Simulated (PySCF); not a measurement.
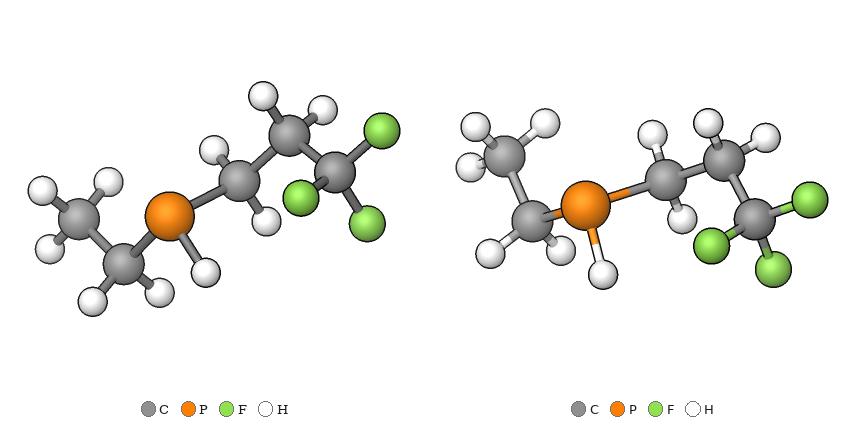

The same structure drawn twice, from different directions.

Computed geometry: PBE0-D3(BJ)/def2-SVP optimisation. No frequency run is at hand to confirm it as a minimum.

> Give the formula.

C5H10F3P, 19 atoms: 5 carbon, 10 hydrogen, 3 fluorine and 1 phosphorus.

> How many bonds of each kind are drawn?

9 C–H, 3 C–C, 3 C–F, 2 C–P, 1 P–H.

Timing: the PBE0-D3(BJ)/def2-SVP geometry optimisation behind this (19 atoms in its input) needed 2.3 min on one thread of Intel Xeon Platinum 8559C, with a peak memory of 0.86 GiB. The host was shared with other jobs, which can slow a run.
